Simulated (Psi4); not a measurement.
**C$_{2}$H$_{5}$O (charge +1): energy and gradient calculation**

C$_{2}$H$_{5}$O, charge +1, computed with BHLYP/aug-cc-pVDZ, RKS (Psi4 1.11).

The geometry is that of the parent species in another charge or spin state. The geometry comes from this level: PBE0-D4/def2-TZVP.

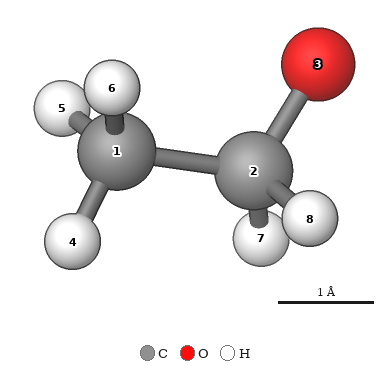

*The structure as given in the input (ball-and-stick view, seen at a tilt; atoms are numbered from 1 in the order of the input).*

Key numbers

```csv
quantity,value
outcome,converged
total energy,−153.854236 hartree
basis functions,114
largest force,5.851 eV/Å
HOMO,−18.26 eV
LUMO,−13.03 eV
hardware,"1 thread of Intel Xeon (Granite Rapids), 12 GiB of memory available, shared host"
wall time,50 s
peak memory,0.69 GiB
```

Input (job.in)
```
memory 1.6 GB

molecule {
  1 1
  C     -0.448800     0.594100    -0.264500
  C      0.392800    -0.560600     0.239800
  O      1.676500    -0.263400     0.560000
  H     -1.464700     0.263300    -0.495200
  H     -0.010900     1.018500    -1.170000
  H     -0.505800     1.382200     0.488700
  H      0.422200    -1.394700    -0.489000
  H     -0.061300    -1.039300     1.130100
  symmetry c1
  no_reorient
  no_com
}

set globals {
  basis                aug-cc-pVDZ
  puream               true
  e_convergence        1e-09
  d_convergence        1e-08
  scf_type             pk
  dft_radial_points    99
  dft_spherical_points 590
}

e_tot, wfn = gradient('bhhlyp', return_wfn=True)
oeprop(wfn, 'MULLIKEN_CHARGES', 'DIPOLE', 'MAYER_INDICES')
print_variables()
```

Launch command:
```bash
psi4 -n 1 job.in job.out
```

The program's output
```
Psi4 1.11 release

gradient() will perform analytic gradient computation.

   => Loading Basis Set <=

    Name: AUG-CC-PVDZ
    Role: ORBITAL
    Keyword: BASIS

         ---------------------------------------------------------
                                   SCF
                              RKS Reference
                        1 Threads,   1525 MiB Core
         ---------------------------------------------------------

  ==> Geometry <==

    Molecular point group: c1
    Full point group: C1

    Geometry (in Angstrom), charge = 1, multiplicity = 1:

       Center              X                  Y                   Z               Mass
    ------------   -----------------  -----------------  -----------------  -----------------
         C           -0.448800000000     0.594100000000    -0.264500000000    12.000000000000
         C            0.392800000000    -0.560600000000     0.239800000000    12.000000000000
         O            1.676500000000    -0.263400000000     0.560000000000    15.994914619570
         H           -1.464700000000     0.263300000000    -0.495200000000     1.007825032230
         H           -0.010900000000     1.018500000000    -1.170000000000     1.007825032230
         H           -0.505800000000     1.382200000000     0.488700000000     1.007825032230
         H            0.422200000000    -1.394700000000    -0.489000000000     1.007825032230
         H           -0.061300000000    -1.039300000000     1.130100000000     1.007825032230

  Running in c1 symmetry.

  Rotational constants: A =      1.26880  B =      0.25248  C =      0.22812 [cm^-1]
  Rotational constants: A =  38037.79523  B =   7569.14920  C =   6838.99862 [MHz]
  Nuclear repulsion =   74.512142623953608

  Charge       = 1
  Multiplicity = 1
  Electrons    = 24
  Nalpha       = 12
  Nbeta        = 12

  ==> Algorithm <==

  SCF Algorithm Type is PK.
  DIIS enabled.
  MOM disabled.
  Fractional occupation disabled.
  Guess Type is SAD.
  Energy threshold   = 1.00e-09
  Density threshold  = 1.00e-08
  Integral threshold = 1.00e-12

  ==> Primary Basis <==

  Basis Set: AUG-CC-PVDZ
    Blend: AUG-CC-PVDZ
    Number of shells: 52
    Number of basis functions: 114
    Number of Cartesian functions: 120
    Spherical Harmonics?: true
    Max angular momentum: 2

  ==> DFT Potential <==

   => LibXC <=

    Version 7.1.2

   => Composite Functional: BHANDHLYP <=

    BHandHLYP Hyb-GGA Exchange-Correlation Functional

    Defined through Gaussian implementation.

    Deriv               =              1
    GGA                 =           TRUE
    Meta                =          FALSE

    Exchange Hybrid     =           TRUE
    MP2 Hybrid          =          FALSE

   => Exchange Functionals <=

    0.5000         Becke 88

   => Exact (HF) Exchange <=

    0.5000               HF

   => Correlation Functionals <=

    1.0000   Lee, Yang & Parr

   => LibXC Density Thresholds  <==

    XC_HYB_GGA_XC_BHANDHLYP:  1.00E-15

   => Molecular Quadrature <=

    Radial Scheme          =       TREUTLER
    Pruning Scheme         =           NONE
    Nuclear Scheme         =       TREUTLER

    Blocking Scheme        =         OCTREE
    BS radius alpha        =              1
    Pruning alpha          =              1
    Radial Points          =             99
    Spherical Points       =            590
    Total Points           =         446981
    Total Blocks           =           3185
    Max Points             =            256
    Max Functions          =            114
    Weights Tolerance      =       1.00E-15

  ==> Integral Setup <==

  Using in-core PK algorithm.
   Calculation information:
      Number of atoms:                   8
      Number of AO shells:              52
      Number of primitives:            110
      Number of atomic orbitals:       120
      Number of basis functions:       114

      Integral cutoff                 1.00e-12
      Number of threads:                 1

  Performing in-core PK
  Using 42974580 doubles for integral storage.
  We computed 950032 shell quartets total.
  Whereas there are 950131 unique shell quartets.

  ==> DiskJK: Disk-Based J/K Matrices <==

    J tasked:                  Yes
    K tasked:                  Yes
    wK tasked:                  No
    Memory [MiB]:             1029
    Schwarz Cutoff:          1E-12

  Cached 7.7% of DFT collocation blocks in 0.111 [GiB].

  Minimum eigenvalue in the overlap matrix is 1.5222026009E-04.
  Reciprocal condition number of the overlap matrix is 1.3322824059E-05.
    Using symmetric orthogonalization.

  ==> Pre-Iterations <==

  SCF Guess: Superposition of Atomic Densities via on-the-fly atomic UHF (no occupation information).

   -------------------------
    Irrep   Nso     Nmo
   -------------------------
     A        114     114
   -------------------------
    Total     114     114
   -------------------------

  ==> Iterations <==

                        Total Energy        Delta E     RMS |[F,P]|

   @RKS iter SAD:  -153.56450146198247   -1.53565e+02   0.00000e+00
   @RKS iter   1:  -153.71462876634754   -1.50127e-01   4.55837e-03 ADIIS/DIIS
   @RKS iter   2:  -153.66936284545008    4.52659e-02   5.07681e-03 ADIIS/DIIS
   @RKS iter   3:  -153.82562509743403   -1.56262e-01   2.23264e-03 ADIIS/DIIS
   @RKS iter   4:  -153.85283915484666   -2.72141e-02   3.60794e-04 ADIIS/DIIS
   @RKS iter   5:  -153.85381674084519   -9.77586e-04   2.35782e-04 ADIIS/DIIS
   @RKS iter   6:  -153.85418246282819   -3.65722e-04   6.59755e-05 DIIS
   @RKS iter   7:  -153.85422899965369   -4.65368e-05   2.45190e-05 DIIS
   @RKS iter   8:  -153.85423554970774   -6.55005e-06   6.11681e-06 DIIS
   @RKS iter   9:  -153.85423589740336   -3.47696e-07   6.40043e-07 DIIS
   @RKS iter  10:  -153.85423591141162   -1.40083e-08   3.41878e-07 DIIS
   @RKS iter  11:  -153.85423592287754   -1.14659e-08   3.14873e-07 DIIS
   @RKS iter  12:  -153.85423594891768   -2.60401e-08   2.91641e-07 DIIS
   @RKS iter  13:  -153.85423604684757   -9.79299e-08   1.87260e-07 DIIS
   @RKS iter  14:  -153.85423610105704   -5.42095e-08   6.40414e-08 DIIS
   @RKS iter  15:  -153.85423610190085   -8.43812e-10   9.91037e-09 DIIS
  Energy and wave function converged.

  ==> Post-Iterations <==

   Electrons on quadrature grid:
      Ntotal   =   23.9999997103 ; deviation = -2.897e-07

    Orbital Energies [Eh]
    ---------------------

    Doubly Occupied:

       1A    -20.147755     2A    -10.970208     3A    -10.823123
       4A     -1.500287     5A     -1.127895     6A     -0.990539
       7A     -0.860283     8A     -0.842413     9A     -0.801598
      10A     -0.687509    11A     -0.680738    12A     -0.670903

    Virtual:

      13A     -0.478699    14A     -0.162451    15A     -0.124328
      16A     -0.119713    17A     -0.118949    18A     -0.076879
      19A     -0.070450    20A     -0.070276    21A     -0.053003
      22A     -0.044028    23A     -0.034132    24A     -0.020035
      25A     -0.010377    26A     -0.005104    27A     -0.004952
      28A      0.003440    29A      0.018026    30A      0.034312
      31A      0.040926    32A      0.059380    33A      0.065686
      34A      0.082568    35A      0.113089    36A      0.122318
      37A      0.128087    38A      0.159537    39A      0.170474
      40A      0.187394    41A      0.200514    42A      0.209792
      43A      0.213270    44A      0.236190    45A      0.249138
      46A      0.279699    47A      0.292269    48A      0.298231
      49A      0.310359    50A      0.329517    51A      0.334200
      52A      0.343681    53A      0.357451    54A      0.403009
      55A      0.418813    56A      0.437783    57A      0.450297
      58A      0.475635    59A      0.477754    60A      0.499176
      61A      0.515321    62A      0.578733    63A      0.584944
      64A      0.594957    65A      0.667671    66A      0.739693
      67A      0.769705    68A      0.789809    69A      0.798277
      70A      0.811202    71A      0.853390    72A      0.855120
      73A      0.959521    74A      0.989688    75A      1.031616
      76A      1.096199    77A      1.107050    78A      1.130081
      79A      1.315323    80A      1.326397    81A      1.340994
      82A      1.395913    83A      1.451516    84A      1.500471
      85A      1.515946    86A      1.535857    87A      1.586112
      88A      1.587549    89A      1.652117    90A      1.665999
      91A      1.711666    92A      1.735013    93A      1.786416
      94A      1.812252    95A      1.848878    96A      1.850606
      97A      1.994253    98A      2.061047    99A      2.106703
     100A      2.108386   101A      2.214566   102A      2.223467
     103A      2.322328   104A      2.420166   105A      2.423145
     106A      2.479510   107A      2.588045   108A      2.617988
     109A      2.696236   110A      3.117950   111A      3.120822
     112A      3.179978   113A      3.243135   114A      3.349612

    Final Occupation by Irrep:
              A
    DOCC [    12 ]
    NA   [    12 ]
    NB   [    12 ]

  @RKS Final Energy:  -153.85423610190085

   => Energetics <=

    Nuclear Repulsion Energy =             74.5121426239536078
    One-Electron Energy =                -348.7603994296118799
    Two-Electron Energy =                 131.1853102558842750
    DFT Exchange-Correlation Energy =     -10.7912895521268446
    Empirical Dispersion Energy =           0.0000000000000000
    VV10 Nonlocal Energy =                  0.0000000000000000
    Total Energy =                       -153.8542361019008524

Computation Completed

Properties will be evaluated at   0.000000,   0.000000,   0.000000 [a0]

Properties computed using the SCF density matrix

 Multipole Moments:

 ------------------------------------------------------------------------------------
     Multipole            Electronic (a.u.)      Nuclear  (a.u.)        Total (a.u.)
 ------------------------------------------------------------------------------------

 L = 1.  Multiply by 2.5417464519 to convert [e a0] to [Debye]
 Dipole X            :        -21.2855282           21.6477576            0.3622294
 Dipole Y            :          2.3081297           -3.1675589           -0.8594293
 Dipole Z            :         -6.8754424            7.1741563            0.2987139
 Magnitude           :                                                    0.9793155

 ------------------------------------------------------------------------------------

	total time  =         37 seconds =       0.62 minutes

         ------------------------------------------------------------
                                   SCF GRAD
         ------------------------------------------------------------

  ==> Geometry <==

    Molecular point group: c1
    Full point group: C1

    Geometry (in Angstrom), charge = 1, multiplicity = 1:

       Center              X                  Y                   Z               Mass
    ------------   -----------------  -----------------  -----------------  -----------------
         C           -0.448800000000     0.594100000000    -0.264500000000    12.000000000000
         C            0.392800000000    -0.560600000000     0.239800000000    12.000000000000
         O            1.676500000000    -0.263400000000     0.560000000000    15.994914619570
         H           -1.464700000000     0.263300000000    -0.495200000000     1.007825032230
         H           -0.010900000000     1.018500000000    -1.170000000000     1.007825032230
         H           -0.505800000000     1.382200000000     0.488700000000     1.007825032230
         H            0.422200000000    -1.394700000000    -0.489000000000     1.007825032230
         H           -0.061300000000    -1.039300000000     1.130100000000     1.007825032230

  Nuclear repulsion =   74.512142623953608

  ==> Basis Set <==

  Basis Set: AUG-CC-PVDZ
    Blend: AUG-CC-PVDZ
    Number of shells: 52
    Number of basis functions: 114
    Number of Cartesian functions: 120
    Spherical Harmonics?: true
    Max angular momentum: 2

  ==> DirectJKGrad: Integral-Direct SCF Gradients <==

    Gradient:                    1
    J tasked:                  Yes
    K tasked:                  Yes
    wK tasked:                  No
    Integrals threads:           1
    Schwarz Cutoff:          1E-12

  ==> DFT Potential <==

   => LibXC <=

    Version 7.1.2

   => Composite Functional: BHANDHLYP <=

    BHandHLYP Hyb-GGA Exchange-Correlation Functional

    Defined through Gaussian implementation.

    Deriv               =              1
    GGA                 =           TRUE
    Meta                =          FALSE

    Exchange Hybrid     =           TRUE
    MP2 Hybrid          =          FALSE

   => Exchange Functionals <=

    0.5000         Becke 88

   => Exact (HF) Exchange <=

    0.5000               HF

   => Correlation Functionals <=

    1.0000   Lee, Yang & Parr

   => LibXC Density Thresholds  <==

    XC_HYB_GGA_XC_BHANDHLYP:  1.00E-15

   => Molecular Quadrature <=

    Radial Scheme          =       TREUTLER
    Pruning Scheme         =           NONE
    Nuclear Scheme         =       TREUTLER

    Blocking Scheme        =         OCTREE
    BS radius alpha        =              1
    Pruning alpha          =              1
    Radial Points          =             99
    Spherical Points       =            590
    Total Points           =         446981
    Total Blocks           =           3185
    Max Points             =            256
    Max Functions          =            114
    Weights Tolerance      =       1.00E-15

  -Total Gradient:
     Atom            X                  Y                   Z
    ------   -----------------  -----------------  -----------------
       1        0.000497675031     0.013837501193    -0.003325236833
       2       -0.045209819618    -0.103897792855     0.010355247023
       3        0.062419818818     0.034189716268     0.010979567018
       4       -0.002678342285     0.001896396036    -0.001245498443
       5       -0.001994720424    -0.001837914828     0.001144896438
       6       -0.001149164960    -0.002479978101    -0.001071010526
       7       -0.007743144265     0.030517708279    -0.002400729187
       8       -0.004135961843     0.027776613074    -0.014435842371

	total time  =         11 seconds =       0.18 minutes

Properties will be evaluated at   0.000000,   0.000000,   0.000000 [a0]
OEProp: No title given, name of density matrix used for the following properties is 'SCF density'

 Multipole Moments:

 ------------------------------------------------------------------------------------
     Multipole            Electronic (a.u.)      Nuclear  (a.u.)        Total (a.u.)
 ------------------------------------------------------------------------------------

 L = 1.  Multiply by 2.5417464519 to convert [e a0] to [Debye]
 Dipole X            :        -21.2855282           21.6477576            0.3622294
 Dipole Y            :          2.3081297           -3.1675589           -0.8594293
 Dipole Z            :         -6.8754424            7.1741563            0.2987139
 Magnitude           :                                                    0.9793155

 ------------------------------------------------------------------------------------
  Mulliken Charges: (a.u.)
   Center  Symbol    Alpha    Beta     Spin     Total
       1     C     2.69895  2.69895  0.00000  0.60210
       2     C     2.65057  2.65057  0.00000  0.69885
       3     O     4.06389  4.06389  0.00000 -0.12777
       4     H     0.53468  0.53468  0.00000 -0.06936
       5     H     0.53367  0.53367  0.00000 -0.06734
       6     H     0.53397  0.53397  0.00000 -0.06795
       7     H     0.49250  0.49250  0.00000  0.01499
       8     H     0.49177  0.49177  0.00000  0.01647

   Total alpha = 12.00000, Total beta = 12.00000, Total charge =  1.00000

  Mayer Bond Indices:

  Irrep: 1 Size: 8 x 8

                 1                   2                   3                   4                   5

    1     0.00000000000000     1.23177586491999     0.02789848680889     0.91930064463950     0.90776464373706
    2     1.23177586491999     0.00000000000000     0.91827119487376    -0.00372553046683     0.02127841287059
    3     0.02789848680889     0.91827119487376     0.00000000000000     0.00162858803504     0.04385662855343
    4     0.91930064463950    -0.00372553046683     0.00162858803504     0.00000000000000    -0.04348170963488
    5     0.90776464373706     0.02127841287059     0.04385662855343    -0.04348170963488     0.00000000000000
    6     0.90810422246353     0.02113168401832     0.04319043948391    -0.04345944545071    -0.06468281387472
    7    -0.03091426915875     0.71178414919526     0.21705457423484    -0.02714798350459    -0.01483023539331
    8    -0.03052185634768     0.70771589976878     0.22091010224407    -0.02710292457826    -0.00089122175737

                 6                   7                   8

    1     0.90810422246353    -0.03091426915875    -0.03052185634768
    2     0.02113168401832     0.71178414919526     0.70771589976878
    3     0.04319043948391     0.21705457423484     0.22091010224407
    4    -0.04345944545071    -0.02714798350459    -0.02710292457826
    5    -0.06468281387472    -0.01483023539331    -0.00089122175737
    6     0.00000000000000    -0.00072762605384    -0.01484242365780
    7    -0.00072762605384     0.00000000000000     0.02711320543481
    8    -0.01484242365780     0.02711320543481     0.00000000000000

  Atomic Valences:

 #  #
 Irrep: 1
      1:    3.933407737062547
      2:    3.608231675179874
      3:    1.472810014233952
      4:    0.776011639039268
      5:    0.849013704500797
      6:    0.848714036928687
      7:    0.882331814754433
      8:    0.882380781106543

  Variable Map:
  ----------------------------------------------------------------------------
  "CURRENT ENERGY"              =>    -153.854236101901
  "CURRENT REFERENCE ENERGY"    =>    -153.854236101901
  "DD SOLVATION ENERGY"         =>       0.000000000000
  "DFT FUNCTIONAL TOTAL ENERGY" =>    -153.854236101901
  "DFT TOTAL ENERGY"            =>    -153.854236101901
  "DFT VV10 ENERGY"             =>       0.000000000000
  "DFT XC ENERGY"               =>     -10.791289552127
  "GRID ELECTRONS ALPHA"        =>      11.999999855159
  "GRID ELECTRONS BETA"         =>      11.999999855159
  "GRID ELECTRONS TOTAL"        =>      23.999999710317
  "NUCLEAR REPULSION ENERGY"    =>      74.512142623954
  "ONE-ELECTRON ENERGY"         =>    -348.760399429612
  "PCM POLARIZATION ENERGY"     =>       0.000000000000
  "PE ENERGY"                   =>       0.000000000000
  "SCF ITERATION ENERGY"        =>    -153.854236101901
  "SCF ITERATIONS"              =>      15.000000000000
  "SCF TOTAL ENERGY"            =>    -153.854236101901
  "TWO-ELECTRON ENERGY"         =>     131.185310255884
  "XC GRID RADIAL POINTS"       =>      99.000000000000
  "XC GRID SPHERICAL POINTS"    =>     590.000000000000
  "XC GRID TOTAL POINTS"        =>  446981.000000000000

  Array Variable Map:
  ----------------------------------------------------------------------------
  "CURRENT DIPOLE"              =>       0.362229416202 ... 0.298713886330 1 by 3
  "CURRENT GRADIENT"            =>       0.000497675031 ... -0.014435842371 8 by 3
  "DFT TOTAL GRADIENT"          =>       0.000497675031 ... -0.014435842371 8 by 3
  "DIPOLE"                      =>       0.362229416202 ... 0.298713886330 1 by 3
  "SCF DIPOLE"                  =>       0.362229416202 ... 0.298713886330 1 by 3
  "SCF TOTAL ENERGIES"          =>    -153.564501461982 ... -153.854236101901 1 by 16
  "SCF TOTAL GRADIENT"          =>       0.000497675031 ... -0.014435842371 8 by 3

    Psi4 run time: 0:00:47.67
```

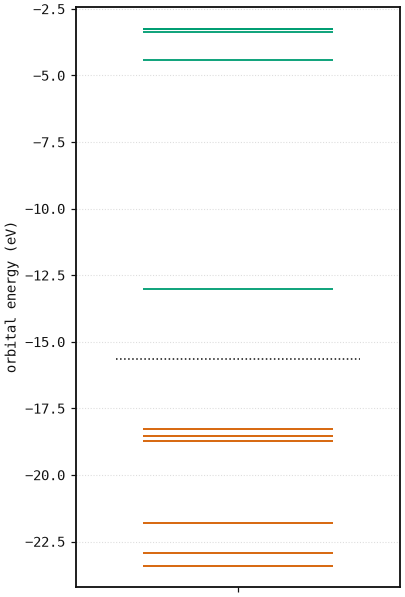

*Orbital energies near the frontier; the dotted line parts filled from empty levels, and levels within 0.02 eV of each other stand side by side.*

Highest filled −18.26 eV, lowest empty −13.03 eV, 5.23 eV apart.

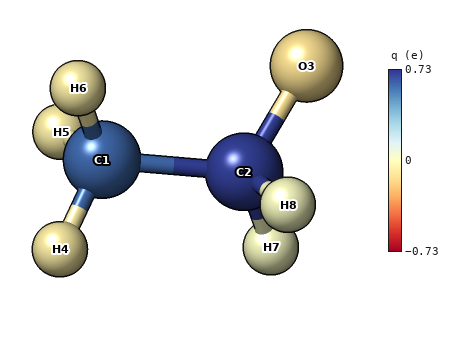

*Mulliken charges, as the colour of each atom (ball-and-stick view, seen at a tilt; atoms are numbered from 1 in the order of the input).*

By element: C +0.60 to +0.70, O −0.13 and H −0.07 to +0.02 e.
